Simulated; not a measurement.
# CH4BGaO: what the fields show

```xyz
8

C    -0.1033    1.0699   -0.2487
B    -0.1539   -0.4155   -0.6195
Ga    0.3394    1.2568    1.7798
O    -1.2592   -1.1529   -0.2743
H    -1.1778   -2.0826   -0.5150
H     0.7924   -0.9910   -1.1271
H     0.6387    1.6752   -0.7956
H    -1.0926    1.5682   -0.2526
```

Geometry: B3LYP-D3(BJ)/def2-SVP.

These are results of an electronic-structure code, isolated molecule in a Gaussian basis; Kohn-Sham density functional theory, functional PBE0, not measurements.

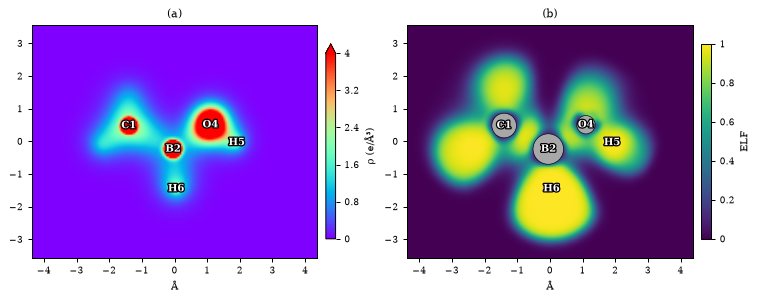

Figure 1. (a) total electron density; (b) electron localisation function on the plane of atoms B2, O4 and H5. Grey discs cover the atomic cores in the ELF map.

### Interpret the plot.

The section cuts through C, B, O and H sites.
B–O (1.37 Å): ρ is about 2.1 e/Å³ halfway; the ELF peaks at about 0.90 between the atoms, as expected for a polar covalent bond.
C–B (1.53 Å): ρ at the midpoint is about 1.5 e/Å³; the ELF peaks at about 0.95 between the atoms; a covalent bond.
O–H (0.96 Å): ρ is about 3.8 e/Å³ halfway; the ELF climbs to about 1 towards the hydrogen, as it does in any bond to H; an ordinary covalent bond to hydrogen.
B–H (1.22 Å): the density is about 1.2 e/Å³ at the midpoint; the ELF climbs to about 1 towards the hydrogen: a covalent bond by its length.
The ELF also peaks beside O4, away from the bonds: lone-pair regions.

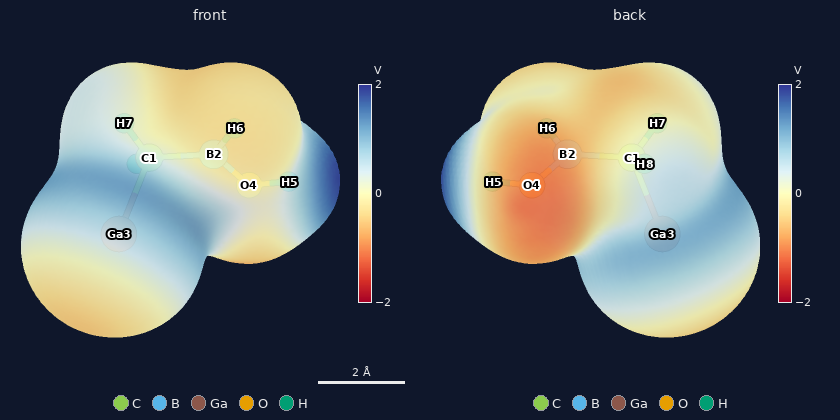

Figure 2. The molecular electrostatic potential painted on the density surface at 0.001 e/bohr³, seen from the front and from behind; red is negative and blue positive.

### Which sites attract a positive test charge, and which a negative one?

A positive charge is drawn to the negative regions and a negative charge to the positive ones. The most negative region (about −1.1 V) lies over O4, the most positive (about +1.8 V) over H5. O4 is a likely acceptor of a hydrogen bond.

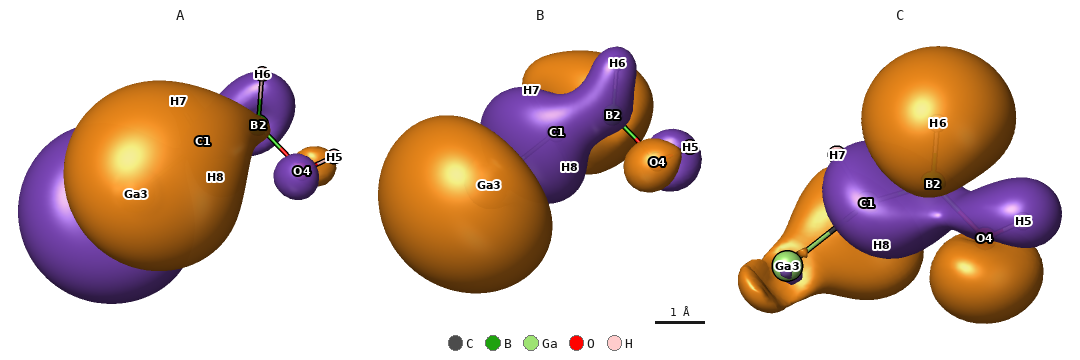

Figure 3. Three frontier orbitals at ±0.06 Å⁻³ᐟ² (orange and purple are the two phases), in no order.

### Order the three orbitals by energy and name them.

C is the HOMO−1 (−8.48 eV). Its weight (Hirshfeld) is mainly on H6 (about 25 %), B2 (about 25 %), O4 (about 20 %) and C1 (about 15 %). B is the HOMO (−5.85 eV). It lies mainly on Ga3 (about 55 %), C1 (about 30 %) and B2 (about 5 %). A is the LUMO (−1.54 eV). By Hirshfeld shares it lies mainly on Ga3 (about 85 %) and B2 (about 5 %).

### What is the HOMO–LUMO gap?

4.31 eV between the orbital energies.

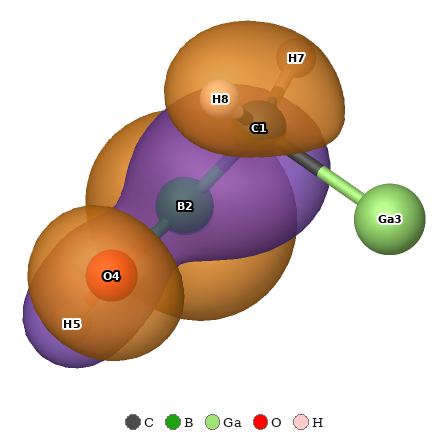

Figure 4. The HOMO−1 at ±0.08 Å⁻³ᐟ² (orange and purple are the two phases), seen at an oblique angle.

### Describe this orbital and give its energy.

By Hirshfeld shares it lies mainly on H6 (about 25 %), B2 (about 25 %), O4 (about 20 %) and C1 (about 15 %). Its energy is −8.48 eV.

Timing: the run behind this (8 atoms in its input) took 6 s on 2 threads of Arm Neoverse V1. The command was `dft run input.yaml --threads 2 --pin off --max-ram 4350MiB --events-out events.jsonl --progress --plain --runs-dir runs`. The host was shared, and the program was a development build.
